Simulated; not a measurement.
SiH$_{2}$O$_{2}$ and related structures: several calculations on one system

## 1. Relaxation

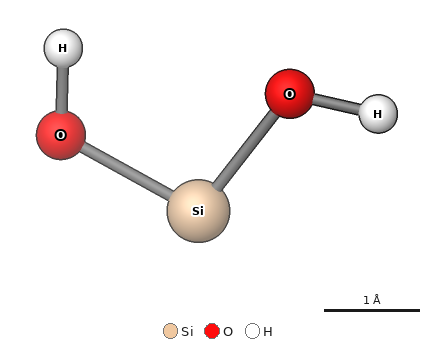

SiH₂O₂, before the relaxation. A ball-and-stick model, seen at a tilt.

It is one of the separated products of a reaction.

These are results of RKS PBE0-D4/def2-TZVP, not measurements.

The input:
```yaml
crystal:
  periodic: [false, false, false]
  atoms:
    - {symbol: Si, position_ang: [0.157141, 0.691858, 1.037633]}
    - {symbol: O, position_ang: [-0.137818, 1.628098, -0.293435]}
    - {symbol: O, position_ang: [1.751502, 0.318805, 0.724299]}
    - {symbol: H, position_ang: [0.603202, 1.745341, -0.898218]}
    - {symbol: H, position_ang: [2.186581, -0.232583, 1.378238]}
basis:
  gaussian: {orbitals: def2-TZVP}
hamiltonian: {xc: pbe0, dispersion: d4}
relax: {f_tol: 0.005, max_steps: 200}
```

> Predict the outcome.

The energy falls by 0.08 kcal/mol in 5 geometry steps. Largest force component: 0.33 eV/Å at the start, 0.00057 eV/Å at the end. H4 moves most after the best rigid fit: 0.028 Å. By element the largest moves are H 0.028 Å, O 0.013 Å, Si 0.013 Å. Near-neighbour distances that change, for instance: Si1–O2 1.654 → 1.642 Å, Si1–O3 1.667 → 1.663 Å.

Step by step:

| step | E − E(0), kcal/mol | largest force component, eV/Å |
| --- | --- | --- |
| 0 | 0.00 | 0.3338 |
| 1 | -0.04 | 0.1885 |
| 2 | -0.07 | 0.0429 |
| 3 | -0.07 | 0.0358 |
| 4 | -0.08 | 0.0083 |
| 5 | -0.08 | 0.0006 |

Final geometry:

```xyz
5

Si    0.1661    0.6943    1.0292
O    -0.1357    1.6247   -0.2896
O     1.7581    0.3158    0.7351
H     0.5858    1.7598   -0.9140
H     2.1863   -0.2430    1.3879
```

## 2. Relaxation

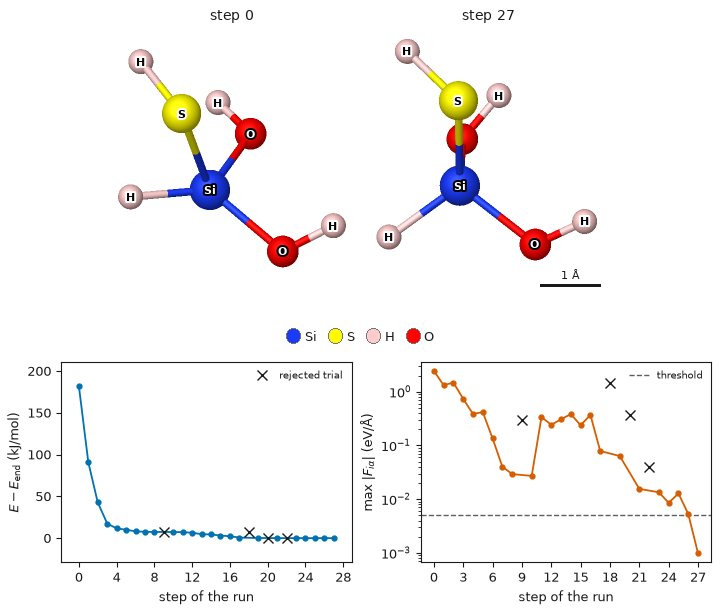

First and last geometry of a relaxation of SiH4SO2 (started from a transition state, displaced along its imaginary mode), with the history of the run. The picture is a ball-and-stick view, seen from a free direction.

These are results of an electronic-structure code, RKS PBE0-D4/def2-TZVP, not measurements. Settings: force threshold 0.005 eV/Å; at most 200 steps.

What do the curves and the structures tell?

It converged. The atom that moves furthest after the best rigid fit is an H atom (0.80 Å). Largest moves by element: H 0.80 Å, O 0.76 Å, S 0.43 Å, Si 0.17 Å. Some distances before and after: S–Si 2.303 → 2.140 Å, H–Si 1.420 → 1.470 Å, O–Si 1.674 → 1.636 Å, H–S 1.360 → 1.343 Å. Among the angles between lasting bonds that change: S–Si–H 65.1° → 114.6°, H–Si–O 132.3° → 105.0°, H–Si–O 124.1° → 106.3°. After 23 accepted moves (27 points after the start) the energy has fallen by 182.0 kJ/mol. The largest force component goes from 2.4 to 0.00098 eV/Å. The line search rejected the trial steps at points 9, 18, 20, 22 of the run, counted from 0.

## 3. Reaction

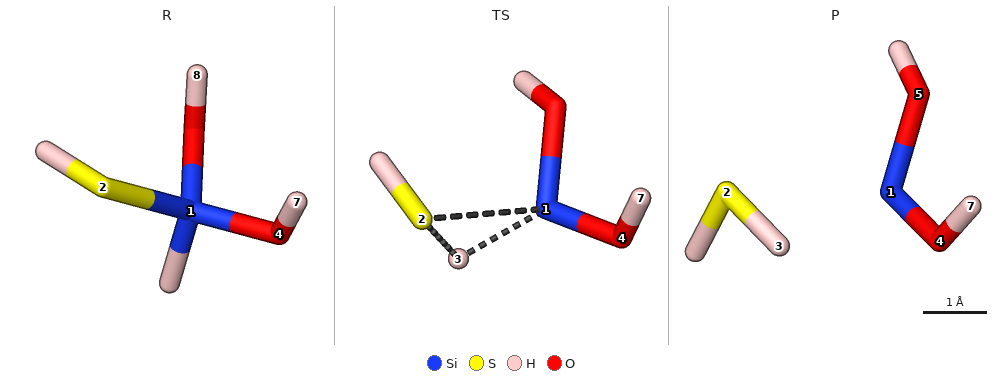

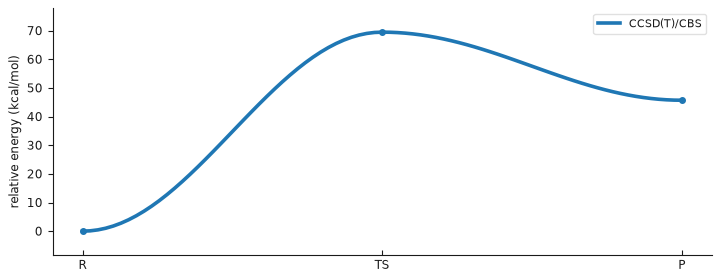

A reaction step of SiH$_{4}$SO$_{2}$, with its energy diagram. Style: stick. Shown from a free direction. Dashed sticks mark bonds that form or break.

Stationary points at PBE0-D4/def2-TZVP, single-point energies with CCSD(T)/CBS (def2-TZVPP where no basis is named). The energies are electronic, without zero-point or thermal terms, and both ends are the minima reached downhill from the saddle, with any fragments still in contact. CCSD(T)/CBS stands for a frozen-core estimate: MP2 correlation extrapolated from def2-TZVPP and def2-QZVPP, CCSD(T) minus MP2 from the smaller set.

**What happens, and what does it cost?**

Counted by bonded pieces, R holds SiH₄SO₂ and P holds H₂S + SiH₂O₂. From R over the saddle to P, a bond forms: H–S (3.06 → 1.72 → 1.34 Å). Bonds break: S–Si (2.14 → 2.56 → 3.23 Å), H–Si (1.47 → 1.61 → 3.18 Å). The saddle has one imaginary mode, 1001i cm⁻¹. With CCSD(T)/CBS the barrier is 69.5 kcal/mol from R and 23.8 kcal/mol from P, and P lies 45.7 kcal/mol above R.

Wall-clock times, where recorded: PBE0-D4/def2-TZVP relaxation (5 atoms), 6.5 s; PBE0-D4/def2-TZVP (8 atoms), 55 s; PBE0-D4/def2-TZVP vibrational analysis (3 runs, 8 atoms), 61 to 63 s each. They ran on 4 threads (processor not recorded). The times give a sense of scale, and aren't a controlled comparison. The program was a development build.
